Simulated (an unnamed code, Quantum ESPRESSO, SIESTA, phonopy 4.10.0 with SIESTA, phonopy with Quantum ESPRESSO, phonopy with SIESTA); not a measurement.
# Rb2Pt (P6/mmm): zone-centre modes from displaced atoms, part 2 of 2

Aim: the zone-centre modes of Rb2Pt (P6/mmm) from the forces on displaced atoms, in more than one program.

Quantum ESPRESSO 7.5; DFT PBE, scalar-relativistic, plane waves, SSSP efficiency pseudopotentials (first level; the others are named where they enter).

So far. Step 5 (Force constants by phonopy, Quantum ESPRESSO PBE (own …): The lowest optical mode at Γ is imaginary, 41i cm⁻¹. Step 6 (Displaced cells, SIESTA PBE DZP): The largest force components lie between 0.028 and 0.059 eV/Å.

The structure was built from a prototype and need not be the compound's stable phase.

### 7. From forces to phonons, SIESTA PBE DZP

Level of this step: DFT PBE, numerical atomic orbitals (DZP), PseudoDojo norm-conserving pseudopotentials converted to PSML (phonopy 4.10.0 with SIESTA).

File phonons.py:

```python
import numpy as np
import phonopy

ph = phonopy.load('phonopy_disp.yaml', produce_fc=False, is_nac=False)
f = np.load('forces.npy')
ph.forces = f - f.mean(axis=1, keepdims=True)
ph.produce_force_constants()
ph.symmetrize_force_constants()
ph.run_qpoints([[0, 0, 0]])
print('THz', np.round(ph.qpoints.frequencies[0], 3))
ph.set_irreps([0, 0, 0], degeneracy_tolerance=0.05)
ph.show_irreps()
```

Launch:

```sh
$ python phonons.py
```

What it wrote:

```text
THz [-1.593 -0.     0.     0.     1.612  2.121  2.121  4.217  4.217]

-------------------------------
  Irreducible representations
-------------------------------
q-point: [0. 0. 0.]
Point group: 6/mmm
Point group at q-point: 6/mmm

Original rotation matrices:

     1         2         3         4         5         6
 --------  --------  --------  --------  --------  --------
  1  0  0  -1  0  0   1 -1  0  -1  1  0   0 -1  0   0  1  0
  0  1  0   0 -1  0   1  0  0  -1  0  0   1 -1  0  -1  1  0
  0  0  1   0  0 -1   0  0  1   0  0 -1   0  0  1   0  0 -1

     7         8         9        10        11        12
 --------  --------  --------  --------  --------  --------
 -1  0  0   1  0  0  -1  1  0   1 -1  0   0  1  0   0 -1  0
  0 -1  0   0  1  0  -1  0  0   1  0  0  -1  1  0   1 -1  0
  0  0  1   0  0 -1   0  0  1   0  0 -1   0  0  1   0  0 -1

    13        14        15        16        17        18
 --------  --------  --------  --------  --------  --------
  0 -1  0   0  1  0  -1  0  0   1  0  0  -1  1  0   1 -1  0
 -1  0  0   1  0  0  -1  1  0   1 -1  0   0  1  0   0 -1  0
  0  0 -1   0  0  1   0  0 -1   0  0  1   0  0 -1   0  0  1

    19        20        21        22        23        24
 --------  --------  --------  --------  --------  --------
  0  1  0   0 -1  0   1  0  0  -1  0  0   1 -1  0  -1  1  0
  1  0  0  -1  0  0   1 -1  0  -1  1  0   0 -1  0   0  1  0
  0  0 -1   0  0  1   0  0 -1   0  0  1   0  0 -1   0  0  1

Transformation matrix:

 1.000  0.000  0.000
 0.000  1.000  0.000
 0.000  0.000  1.000

Rotation matrices after transformation matrix:

     E         i        C6        S3        C3        S6
 --------  --------  --------  --------  --------  --------
  1  0  0  -1  0  0   1 -1  0  -1  1  0   0 -1  0   0  1  0
  0  1  0   0 -1  0   1  0  0  -1  0  0   1 -1  0  -1  1  0
  0  0  1   0  0 -1   0  0  1   0  0 -1   0  0  1   0  0 -1

    C2        sgh       C3        S6        C6        S3
 --------  --------  --------  --------  --------  --------
 -1  0  0   1  0  0  -1  1  0   1 -1  0   0  1  0   0 -1  0
  0 -1  0   0  1  0  -1  0  0   1  0  0  -1  1  0   1 -1  0
  0  0  1   0  0 -1   0  0  1   0  0 -1   0  0  1   0  0 -1

   C2''       sgv       C2'       sgd      C2''       sgv
 --------  --------  --------  --------  --------  --------
  0 -1  0   0  1  0  -1  0  0   1  0  0  -1  1  0   1 -1  0
 -1  0  0   1  0  0  -1  1  0   1 -1  0   0  1  0   0 -1  0
  0  0 -1   0  0  1   0  0 -1   0  0  1   0  0 -1   0  0  1

    C2'       sgd      C2''       sgv       C2'       sgd
 --------  --------  --------  --------  --------  --------
  0  1  0   0 -1  0   1  0  0  -1  0  0   1 -1  0  -1  1  0
  1  0  0  -1  0  0   1 -1  0  -1  1  0   0 -1  0   0  1  0
  0  0 -1   0  0  1   0  0 -1   0  0  1   0  0 -1   0  0  1

Character table:

  1 (  -1.593): B1g
    ( 1,   0.0) ( 1,   0.0) ( 1, 180.0) ( 1, 180.0) ( 1,   0.0) ( 1,   0.0)
    ( 1, 180.0) ( 1, 180.0) ( 1,   0.0) ( 1,   0.0) ( 1, 180.0) ( 1, 180.0)
    ( 1, 180.0) ( 1, 180.0) ( 1,   0.0) ( 1,   0.0) ( 1, 180.0) ( 1, 180.0)
    ( 1,   0.0) ( 1,   0.0) ( 1, 180.0) ( 1, 180.0) ( 1,   0.0) ( 1,   0.0)

  2 (  -0.000): Not found. Try adjusting tolerance value in IRREPS.
    ( 3,   0.0) ( 3, 180.0) ( 2,   0.0) ( 2, 180.0) ( 0,   0.0) ( 0,   0.0)
    ( 1, 180.0) ( 1,   0.0) ( 0,   0.0) ( 0,   0.0) ( 2,   0.0) ( 2, 180.0)
    ( 1, 180.0) ( 1,   0.0) ( 1, 180.0) ( 1,   0.0) ( 1, 180.0) ( 1,   0.0)
    ( 1, 180.0) ( 1,   0.0) ( 1, 180.0) ( 1,   0.0) ( 1, 180.0) ( 1,   0.0)

  5 (   1.612): A2u
    ( 1,   0.0) ( 1, 180.0) ( 1,   0.0) ( 1, 180.0) ( 1,   0.0) ( 1, 180.0)
    ( 1,   0.0) ( 1, 180.0) ( 1,   0.0) ( 1, 180.0) ( 1,   0.0) ( 1, 180.0)
    ( 1, 180.0) ( 1,   0.0) ( 1, 180.0) ( 1,   0.0) ( 1, 180.0) ( 1,   0.0)
    ( 1, 180.0) ( 1,   0.0) ( 1, 180.0) ( 1,   0.0) ( 1, 180.0) ( 1,   0.0)

  6 (   2.121): E1u
    ( 2,   0.0) ( 2, 180.0) ( 1,   0.0) ( 1, 180.0) ( 1, 180.0) ( 1,   0.0)
    ( 2, 180.0) ( 2,   0.0) ( 1, 180.0) ( 1,   0.0) ( 1,   0.0) ( 1, 180.0)
    ( 0,   0.0) ( 0,   0.0) ( 0,   0.0) ( 0,   0.0) ( 0,   0.0) ( 0,   0.0)
    ( 0,   0.0) ( 0,   0.0) ( 0,   0.0) ( 0,   0.0) ( 0,   0.0) ( 0,   0.0)

  8 (   4.217): E2g
    ( 2,   0.0) ( 2,   0.0) ( 1, 180.0) ( 1, 180.0) ( 1, 180.0) ( 1, 180.0)
    ( 2,   0.0) ( 2,   0.0) ( 1, 180.0) ( 1, 180.0) ( 1, 180.0) ( 1, 180.0)
    ( 0,   0.0) ( 0,   0.0) ( 0,   0.0) ( 0,   0.0) ( 0,   0.0) ( 0,   0.0)
    ( 0,   0.0) ( 0,   0.0) ( 0,   0.0) ( 0,   0.0) ( 0,   0.0) ( 0,   0.0)
```

Numbers from this step:

```
highest optical zone-centre mode (no LO-TO term) : 140.7 cm⁻¹
lowest optical zone-centre mode                  : -53.14 cm⁻¹
```

No LO-TO term; unit eigenvectors of the mass-weighted matrix. Modes at Γ, with each element's share of the kinetic energy (negative means imaginary):

```
mode  frequency (cm⁻¹)  Rb %  Pt %
   1             -53.1   100     0
   2               0.0    47    53
   3               0.0    47    53
   4               0.0    47    53
   5              53.8    53    47
   6              70.8    53    47
   7              70.8    53    47
   8             140.7   100     0
   9             140.7   100     0
```

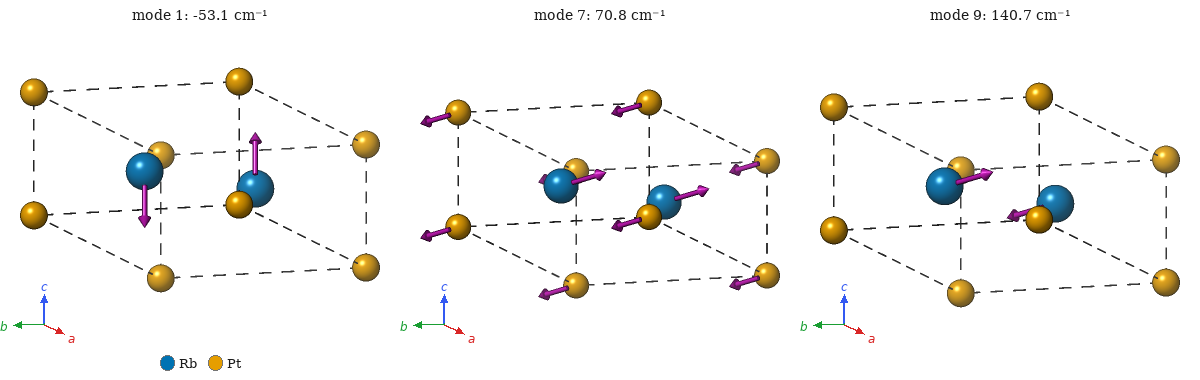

Displacement patterns of modes 1, 7 and 9 at Γ; arrows are exaggerated. Some periodic images of atoms are drawn too.

The highest optical mode goes from 122 cm⁻¹ in the first level to 141 cm⁻¹ in the same cell.

### 8. The two compared: Quantum ESPRESSO PBE SSSP efficiency 45 (own cell) and SIESTA PBE DZP

Modes are matched by rank at each shared wavevector, so modes of unlike symmetry can be paired where their order differs.

Numbers from this step:

- root-mean-square difference: 19.67 cm⁻¹
- largest difference: 26.5 cm⁻¹

Mode numbers are those of the first run; the acoustic modes at Γ are left out. Frequencies side by side, by row:

```csv
q (reciprocal lattice),mode,Quantum ESPRESSO PBE SSSP efficiency 45 (own cell) (cm⁻¹),SIESTA PBE DZP (cm⁻¹)
0 0 0,1,-41.08,-53.14
0 0 0,5,44.26,53.75
0 0 0,6,44.26,70.76
0 0 0,7,44.57,70.76
0 0 0,8,122,140.7
0 0 0,9,122,140.7
```

The largest difference on the solved modes is 26.5 cm⁻¹, 22 % of the first level's highest frequency, between 44 and 71 cm⁻¹ as paired by rank.

### 9. Forces on displaced atoms: too few iterations

One setting is spoiled on purpose, to see what the program and the frequencies make of it.

This step: DFT PBE, scalar-relativistic, plane waves, SSSP efficiency pseudopotentials (Quantum ESPRESSO 7.5).

File forces.py:

```python
import os
import numpy as np
from ase.io import read, write
from ase.calculators.espresso import Espresso, EspressoProfile
from glob import glob

def calculator(label):
    return Espresso(profile=EspressoProfile(command='mpirun -n 4 pw.x -nk 4', pseudo_dir=os.path.abspath('pseudo')), directory=label,
                    pseudopotentials={'Rb': 'Rb.upf', 'Pt': 'Pt.upf'}, kpts=(9, 9, 12),
                    input_data=dict(ecutwfc=45.0, ecutrho=360.0, occupations='smearing', smearing='fd', degauss=0.00735, conv_thr=1e-10,
                                    mixing_beta=0.7, electron_maxstep=4, tprnfor=True, tstress=False, disk_io='none'))

forces = []
for name in sorted(glob('POSCAR-*')):
    atoms = read(name, format='vasp')
    atoms.calc = calculator(name.replace('POSCAR', 'disp'))
    forces.append(atoms.get_forces())
    print(name, 'energy', round(atoms.get_potential_energy(), 6), 'eV  largest force', round(float(abs(forces[-1]).max()), 5), 'eV/A', flush=True)
np.save('forces.npy', np.array(forces))
```

File POSCAR:

```
Rb Pt
 1.0000000000000000
     5.6093463032191648    0.0000000000000000    0.0000000000000000
    -2.8046731266095812    4.8578364116458808    0.0000000000000000
     0.0000000000000000    0.0000000000000000    3.6084539000000002
 Rb  Pt 
   2   1
Direct
  0.3333333333333334  0.6666666666666666  0.5000000000000000
  0.6666666666666667  0.3333333333333333  0.5000000000000000
  0.0000000000000000  0.0000000000000000  0.0000000000000000
```

File displace.py:

```python
import phonopy
from phonopy.interface.calculator import read_crystal_structure, write_supercells_with_displacements

cell, info = read_crystal_structure('POSCAR', interface_mode='vasp')
ph = phonopy.Phonopy(cell, supercell_matrix=[1, 1, 1], primitive_matrix='P')
ph.generate_displacements(distance=0.02)
write_supercells_with_displacements('vasp', ph.supercell, ph.supercells_with_displacements)
ph.save('phonopy_disp.yaml')
print(len(ph.supercells_with_displacements), 'displaced supercells of', len(ph.supercell), 'atoms')
```

Launch:

```sh
$ python displace.py
$ python forces.py
```

What it wrote:

```text
AssertionError
```

Hardware: 4 MPI ranks of Arm Neoverse V1, shared host.

The run stopped without converging: “AssertionError”.

The fault: too few iterations.

The loop was cut before its tolerance; more steps or better mixing are needed.

### 10. All levels side by side

Results are set side by side.

Optical modes at the zone centre, no LO-TO term. Levels:

```
                                             level  volume (Å³/atom)  highest (cm⁻¹)  median (cm⁻¹)  lowest optical (cm⁻¹)  imaginary modes
Quantum ESPRESSO PBE SSSP efficiency 45 (own cell)             32.78             122           44.4                  -41.1                1
                                    SIESTA PBE DZP             32.78           140.7           70.8                  -53.1                1
```

The highest mode spans 122.0 to 140.7 cm⁻¹ over the rows.

### 11. Summary of results

| Property | Result |
| --- | --- |
| space group after relaxation | P6/mmm |
| highest and lowest optical mode, Quantum ESPRESSO PBE SSSP efficiency 45 (own cell) | 122 and -41 cm⁻¹ |
| highest and lowest optical mode, SIESTA PBE DZP | 141 and -53 cm⁻¹ |
| highest optical zone-centre mode (no LO-TO term) (first level) | 122.0 cm⁻¹ |

In words: With Quantum ESPRESSO PBE the optical modes of Rb2Pt at the zone centre run from 41i to 122 cm⁻¹, so the structure is a saddle point at this level. In the first level's cell, SIESTA PBE DZP misses Quantum ESPRESSO PBE SSSP efficiency 45 by 16 % of its highest frequency (root mean square). Imaginary modes count as negative numbers here; near zero a small change of the force constants moves a frequency far, so these shares overstate differences in soft modes and another measure could rank the levels otherwise. Where modes are paired by rank, a crossing of modes can hide larger changes than these shares show. Every level has imaginary modes at the zone centre, so this structure is a saddle point. These are harmonic frequencies at zero temperature: anharmonic shifts and linewidths and thermal expansion are left out. Spin-orbit coupling is left out, which can matter for the heavy elements here. In a metal the frequencies hang on the k mesh and the smearing, most of all near Kohn anomalies. The structure is a hypothetical one, built on a prototype. The electrons are smeared by 0.1 eV in the forces, which acts like an electron temperature; in a metal or semimetal, modes can move by several per cent with it and with the k mesh.

[Host names and launcher messages were left out of these logs when they were recorded.]

[Logs are printed without paths, hosts, clocks, repeated set-up lines and the standing remarks that a program may print on its own settings, such as how far it seeks lower states.]

[Hosts, paths, dates, database ids (printed as entryN), source tags and the programs' standing remarks are cut or masked in the printed files.]
